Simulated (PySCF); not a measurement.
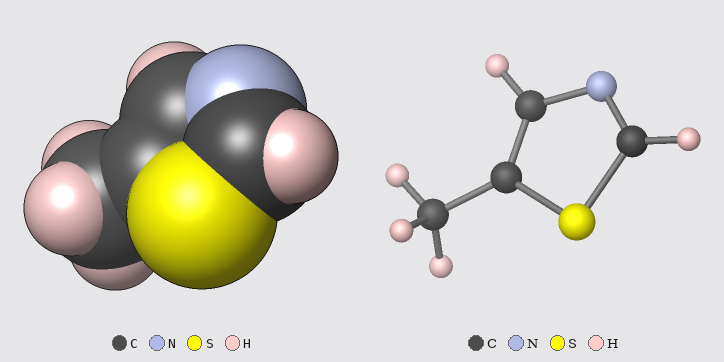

Both panels show the same species.

Computed geometry: PBE0-D3(BJ)/def2-SVP optimisation. No frequency run is at hand to confirm it as a minimum.

Description:

It has 11 atoms: 4 carbon, 5 hydrogen, 1 nitrogen and 1 sulfur (C₄H₅NS). Its SMILES string is `Cc1cncs1`. Independent rings (smallest set): 1 of 5 members, 1 of them aromatic. This geometry has Cs symmetry. Coordination: 1 C tetrahedral; 3 C trigonal planar; 1 N bent; 1 S bent.

More results for the same structure follow; atom numbers are the same in all pictures, views and colours differ.

**Shape**

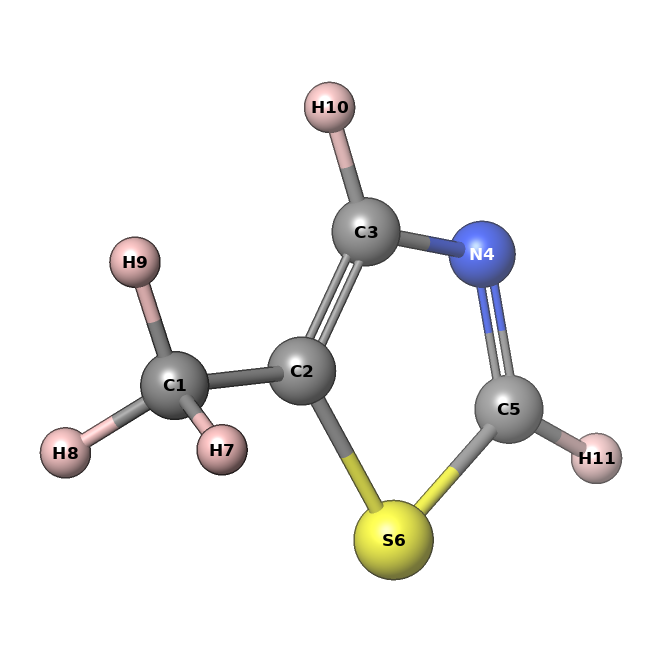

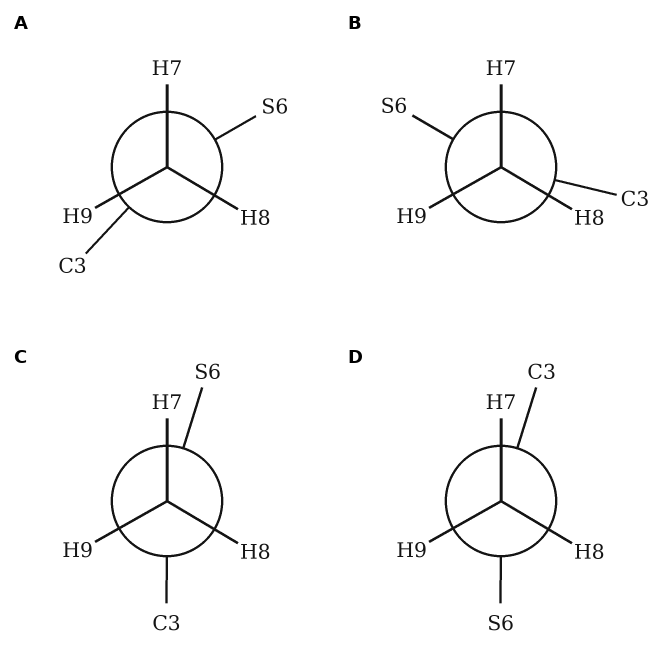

Distant atoms are faded towards the background colour. Bonds that would overlap in a projection are set slightly apart. No frequency run is at hand to confirm it as a minimum.

**Which Newman projection shows the view along C1–C2, with C1 in front?**

A. The torsion angle H7–C1–C2–S6 is 60°, synclinal (gauche).

**Electronic properties**

No frequency run is at hand to confirm it as a minimum. Properties computed with PBE0/def2-SVPD in dichloromethane (IEF-PCM) (PySCF 2.14.0). Excitations: vertical, linear response.

Predict the main results.

- dipole moment: 2.75 D
- HOMO energy (Kohn–Sham orbital): −7.06 eV
- LUMO energy (Kohn–Sham orbital): −0.82 eV
- HOMO–LUMO gap: 6.24 eV
- mean static polarisability: 93.5 bohr³
- lowest vertical singlet excitation: 5.44 eV
- its oscillator strength: 0.166

**NMR shielding**

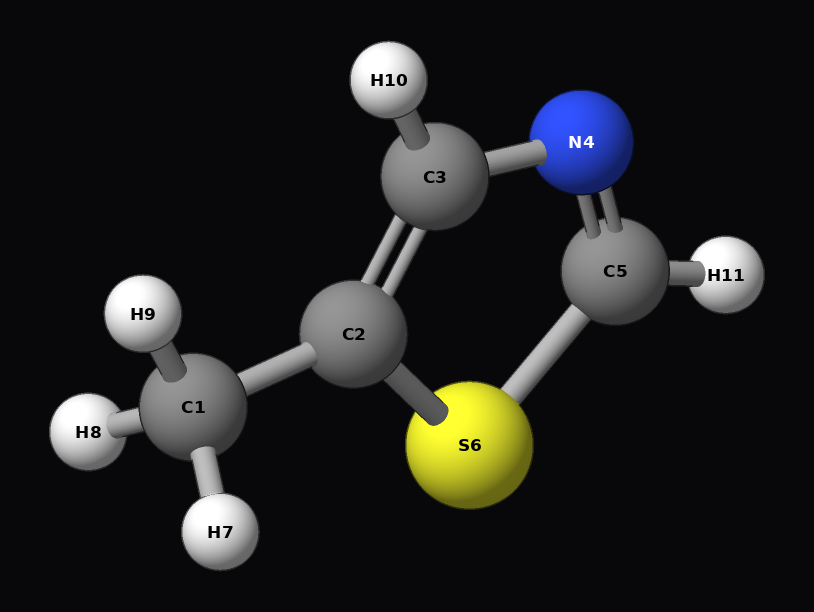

The questions are on isotropic NMR shieldings of the H atoms. No frequency run is at hand to confirm it as a minimum. Level of theory: GIAO PBE0/pcSseg-1 NMR shielding, non-relativistic, IEF-PCM acetone (PySCF 2.14.0).

**Which H atom is the most shielded (lowest chemical shift)?**

H7, H8 (28.62 to 28.63 ppm).

**Which H atom is the least shielded (highest chemical shift)?**

H11 (22.76 ppm).

**How wide is the range of H shifts?**

5.87 ppm.

Give the isotropic NMR shieldings of the H atoms atom by atom.

```
atom  σ (ppm)
  H7    28.62
  H8    28.63
  H9    28.55
 H10    23.54
 H11    22.76
```

**Bond orders**

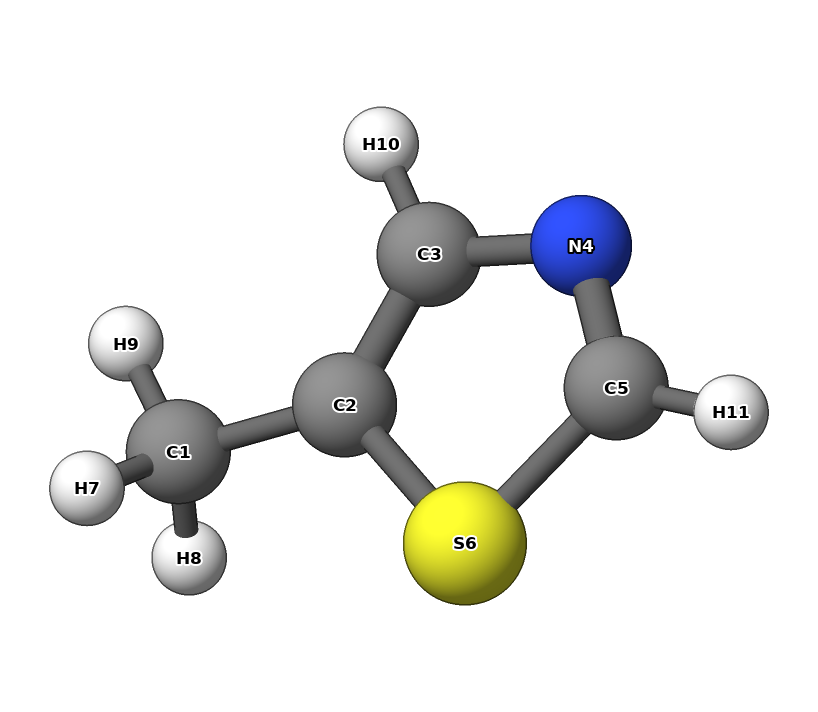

The thickness of each stick grows with its Mayer bond order. No frequency run is at hand to confirm it as a minimum. Computed with PBE0/pcSseg-1 in acetone (IEF-PCM) (PySCF 2.14.0).

List the Mayer bond orders of C1–C2, C1–H7, C1–H9, C2–C3, C2–S6, C3–N4, C3–H10, N4–C5, C5–S6, C5–H11 (one bond of each equivalent set).

| bond | Mayer order | length (Å) |
| --- | --- | --- |
| C1–C2 | 1.04 | 1.489 |
| C1–H7 | 0.94 | 1.101 |
| C1–H9 | 0.95 | 1.099 |
| C2–C3 | 1.55 | 1.372 |
| C2–S6 | 1.18 | 1.730 |
| C3–N4 | 1.28 | 1.365 |
| C3–H10 | 0.97 | 1.092 |
| N4–C5 | 1.66 | 1.295 |
| C5–S6 | 1.14 | 1.733 |
| C5–H11 | 0.94 | 1.093 |

**Charges**

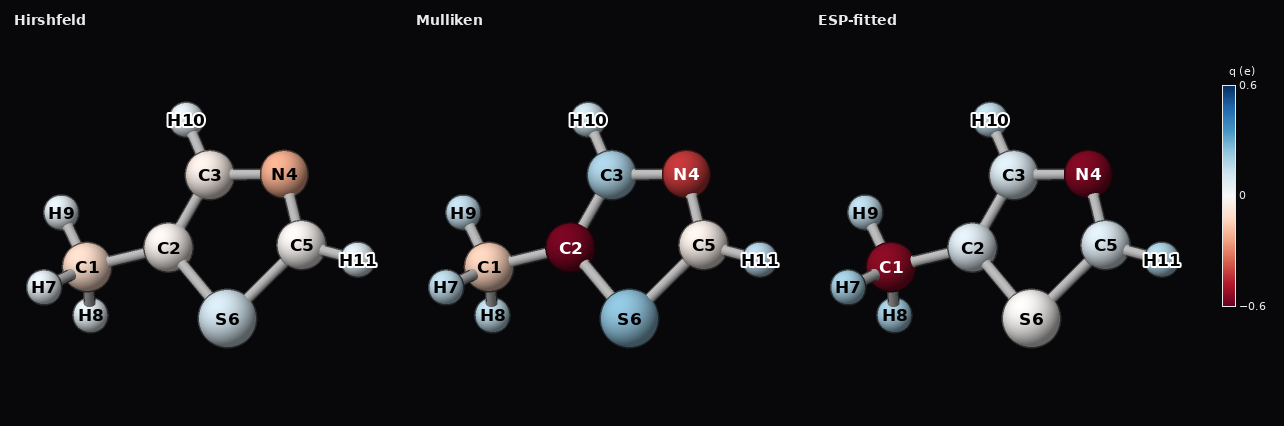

Atomic charges of one calculation by 3 schemes, on one colour scale. No frequency run is at hand to confirm it as a minimum. Method: PBE0/pcSseg-1 in acetone (IEF-PCM) (PySCF 2.14.0).

**On which atom do the schemes disagree most?**

On C2 (from −0.57 to 0.07 e).

List the charges (e), one line for each set of equivalent atoms.

```json
{"atom": "C1", "Hirshfeld": "−0.11", "Mulliken": "−0.14", "ESP-fitted": "−0.54"}
{"atom": "C2", "Hirshfeld": "−0.02", "Mulliken": "−0.57", "ESP-fitted": "0.07"}
{"atom": "C3", "Hirshfeld": "−0.04", "Mulliken": "0.19", "ESP-fitted": "0.08"}
{"atom": "N4", "Hirshfeld": "−0.21", "Mulliken": "−0.42", "ESP-fitted": "−0.55"}
{"atom": "C5", "Hirshfeld": "−0.01", "Mulliken": "−0.03", "ESP-fitted": "0.08"}
{"atom": "S6", "Hirshfeld": "0.10", "Mulliken": "0.24", "ESP-fitted": "−0.01"}
{"atom": "H7, H8", "Hirshfeld": "0.05", "Mulliken": "0.15", "ESP-fitted": "0.20"}
{"atom": "H9", "Hirshfeld": "0.06", "Mulliken": "0.14", "ESP-fitted": "0.15"}
{"atom": "H10", "Hirshfeld": "0.06", "Mulliken": "0.12", "ESP-fitted": "0.14"}
{"atom": "H11", "Hirshfeld": "0.07", "Mulliken": "0.17", "ESP-fitted": "0.18"}
```

Mulliken values depend strongly on the basis set and can even reverse the polarity of a bond.

Wall-clock times with 11 atoms in the input: PBE0/pcSseg-1 NMR shielding, 16 s; TDDFT PBE0/def2-SVPD, 18 s; PBE0-D3(BJ)/def2-SVP geometry optimisation, 26 s. They ran on one thread (processor not recorded). Each time covers all that its run computed.
